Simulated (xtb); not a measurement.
## ZnHClO: energy and gradient calculation

The run: energy and gradient calculation of ZnHClO. Method and program: GFN0-xTB (xtb 6.7.1).

A bond length was changed on purpose from its optimised value.

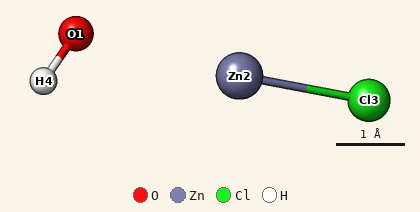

The structure (ball-and-stick view, seen at an oblique angle; atoms are numbered from 1 in the order of the input). Sticks mark near contacts. Bond lengths as drawn: Cl–Zn 2.08 Å and H–O 0.96 Å.

**Input (mol.coord)**
```
$coord
     -2.446477235463      2.656620449700     -1.961872088612  o
      0.833936138797     -0.293852412379      0.404968308507  zn
      3.585188403640     -2.412235398085      2.260301417665  cl
     -4.054823140132      1.902430753362     -2.319597244003  h
$end
```

Run on 1 thread of Intel Xeon @ 2.50GHz (Skylake/Cascade Lake), 16 GiB of memory available, shared host.

Command:
```bash
xtb mol.coord --gfn 0 --json --grad > xtb.out
```

**The program's output**
```
* xtb version 6.7.1
   ID    Z sym.   atoms
    1    8 o      1
    2   30 zn     2
    3   17 cl     3
    4    1 h      4

           -------------------------------------------------
          |                Calculation Setup                |
           -------------------------------------------------

          program call               : xtb mol.coord --gfn 0 --json --grad
          coordinate file            : mol.coord
          omp threads                :                     1

molecular fragmentation (1/2 indicates fragments):
1221
# atoms in fragment 1/2:     2     2
 fragment masses (1/2) :       17.01      100.83
CMA distance (Bohr)    :   6.437
constraining FC (au)   :  0.0500

           -------------------------------------------------
          |                 G F N 0 - x T B                 |
           -------------------------------------------------

      * Hamiltonian:
        H0-scaling (s, p, d)           2.000000    2.486800    2.270000
        zeta-weighting                 1.000000
      * Dispersion:
        s8                             2.850000
        a1                             0.800000
        a2                             4.600000
        s9                             0.000000
      * Repulsion:
        kExp                           1.500000
        rExp                           1.000000
      * Coulomb:
        alpha                          0.000000
        third order                    atomic
        anisotropic                    false
      * Polar bond correction:
        rad-shift                      0.053700
        strength                      -0.012900
        en-exp                         3.484700
        en-scale                       0.509700

          ...................................................
          :                      SETUP                      :
          :.................................................:
          :  # basis functions                  20          :
          :  # atomic orbitals                  19          :
          :  # shells                            9          :
          :  # electrons                        16          :
          :  electronic temp.          300.0000000     K    :
          :  accuracy                    1.0000000          :
          :  -> integral cutoff          0.2500000E+02      :
          :  -> integral neglect         0.1000000E-07      :
          ...................................................
  Checking positiv definite overlap ...  done.

         #    Occupation            Energy/Eh            Energy/eV
      -------------------------------------------------------------
         1        2.0000           -0.9718227             -26.4446
         2        2.0000           -0.6921503             -18.8344
         3        2.0000           -0.5196366             -14.1400
         4        2.0000           -0.4790347             -13.0352
         5        2.0000           -0.4603812             -12.5276
         6        2.0000           -0.4602594             -12.5243
         7        2.0000           -0.4385874             -11.9346
         8        2.0000           -0.4327155             -11.7748 (HOMO)
         9                         -0.3178885              -8.6502 (LUMO)
        10                         -0.1587280              -4.3192
        11                         -0.0881453              -2.3986
        12                         -0.0861438              -2.3441
        13                         -0.0661375              -1.7997
       ...                                ...                  ...
        19                          0.5443835              14.8134
      -------------------------------------------------------------
                  HL-Gap            0.1148270 Eh            3.1246 eV
             Fermi-level            0.0000000 Eh            0.0000 eV

 EHT (total)                   0 d,  0 h,  0 min,  0.001 sec
 EHT setup                      ...        0 min,  0.000 sec (  4.232%)
 Coordination number            ...        0 min,  0.000 sec (  2.320%)
 EEQ model density              ...        0 min,  0.000 sec (  2.231%)
 D4 Dispersion                  ...        0 min,  0.000 sec (  9.662%)
 Integral evaluation            ...        0 min,  0.000 sec ( 21.894%)
 Cholesky factorization         ...        0 min,  0.000 sec (  2.164%)
 Zeroth order Hamiltonian       ...        0 min,  0.000 sec ( 16.326%)
 Gradient calculation           ...        0 min,  0.000 sec ( 28.369%)

         :::::::::::::::::::::::::::::::::::::::::::::::::::::
         ::                     SUMMARY                     ::
         :::::::::::::::::::::::::::::::::::::::::::::::::::::
         :: total energy              -8.938443266322 Eh    ::
         :: gradient norm              0.010833017129 Eh/a0 ::
         :: HOMO-LUMO gap              3.124601584967 eV    ::
         ::.................................................::
         :: H0 energy                 -8.909175411488 Eh    ::
         :: repulsion energy           0.022716370543 Eh    ::
         :: electrostat energy        -0.051319151891 Eh    ::
         :: -> Gsolv                   0.000000000000 Eh    ::
         ::    -> Gsasa                0.000000000000 Eh    ::
         ::    -> Gshift               0.000000000000 Eh    ::
         :: dispersion energy         -0.000665073486 Eh    ::
         :: short-range corr.          0.000000000000 Eh    ::
         :: add. restraining           0.000000000000 Eh    ::
         :: total charge              -0.000000000000 e     ::
         :::::::::::::::::::::::::::::::::::::::::::::::::::::

           -------------------------------------------------
          |                Property Printout                |
           -------------------------------------------------

    * Orbital Energies and Occupations

         #    Occupation            Energy/Eh            Energy/eV
      -------------------------------------------------------------
         1        2.0000           -0.9718227             -26.4446
         2        2.0000           -0.6921503             -18.8344
         3        2.0000           -0.5196366             -14.1400
         4        2.0000           -0.4790347             -13.0352
         5        2.0000           -0.4603812             -12.5276
         6        2.0000           -0.4602594             -12.5243
         7        2.0000           -0.4385874             -11.9346
         8        2.0000           -0.4327155             -11.7748 (HOMO)
         9                         -0.3178885              -8.6502 (LUMO)
        10                         -0.1587280              -4.3192
        11                         -0.0881453              -2.3986
        12                         -0.0861438              -2.3441
        13                         -0.0661375              -1.7997
        14                         -0.0661375              -1.7997
        15                         -0.0633610              -1.7241
        16                         -0.0367569              -1.0002
        17                         -0.0344210              -0.9366
        18                          0.2389576               6.5024
        19                          0.5443835              14.8134
      -------------------------------------------------------------
                  HL-Gap            0.1148270 Eh            3.1246 eV
             Fermi-level            0.0000000 Eh            0.0000 eV

     #   Z          covCN         q      C6AA      α(0)
     1   8 o        0.842    -0.414    21.886     6.277
     2  30 zn       0.809    -0.126   297.464    40.713
     3  17 cl       0.772     0.083    94.755    14.879
     4   1 h        0.805     0.457     0.393     0.985

 Mol. C6AA /au·bohr⁶  :        996.787081
 Mol. C8AA /au·bohr⁸  :      54623.218501
 Mol. α(0) /au        :         62.853123

Wiberg/Mayer (AO) data.
largest (>0.10) Wiberg bond orders for each atom

 ---------------------------------------------------------------------------
     #   Z sym  total        # sym  WBO       # sym  WBO       # sym  WBO
 ---------------------------------------------------------------------------
     1   8 o    1.397 --     4 h    0.986     2 zn   0.369
     2  30 zn   1.285 --     3 cl   0.912     1 o    0.369
     3  17 cl   0.954 --     2 zn   0.912
     4   1 h    0.989 --     1 o    0.986
 ---------------------------------------------------------------------------

Topologies differ in total number of bonds
Writing topology from bond orders to xtbtopo.mol

 dipole moment from electron density (au)
     X       Y       Z
   0.7265  -1.5607   0.8550  total (Debye):    4.886

           -------------------------------------------------
          | TOTAL ENERGY               -8.938443266322 Eh   |
          | GRADIENT NORM               0.010833017129 Eh/α |
          | HOMO-LUMO GAP               3.124601584967 eV   |
           -------------------------------------------------

------------------------------------------------------------------------
------------------------------------------------------------------------
 total:
 *  cpu-time:     0 d,  0 h,  0 min,  0.011 sec
 * ratio c/w:     1.000 speedup
 SCF:
 *  cpu-time:     0 d,  0 h,  0 min,  0.001 sec
 * ratio c/w:     0.999 speedup
```

**Standard error**
```
normal termination of xtb
```

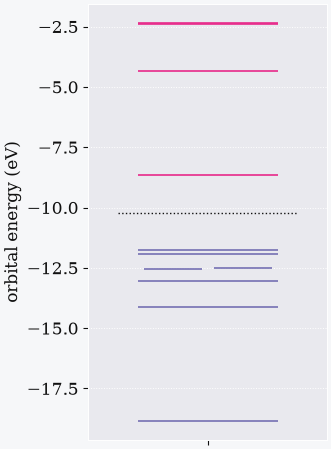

Orbital energies near the frontier; the dotted line parts filled from empty levels, and levels within 0.02 eV of each other stand side by side. Highest filled −11.77 eV, lowest empty −8.65 eV, 3.12 eV apart.

**Summary**

| quantity | value |
| --- | --- |
| outcome | converged |
| electrons treated | 16 |
| total energy | −8.938443 hartree |
| dispersion energy | −0.000665 hartree |
| basis functions | 20 |
| largest force | 0.353 eV/Å |
| HOMO | −11.77 eV |
| LUMO | −8.65 eV |
| dipole moment | 4.89 D |
| peak memory | 0.073 GiB |
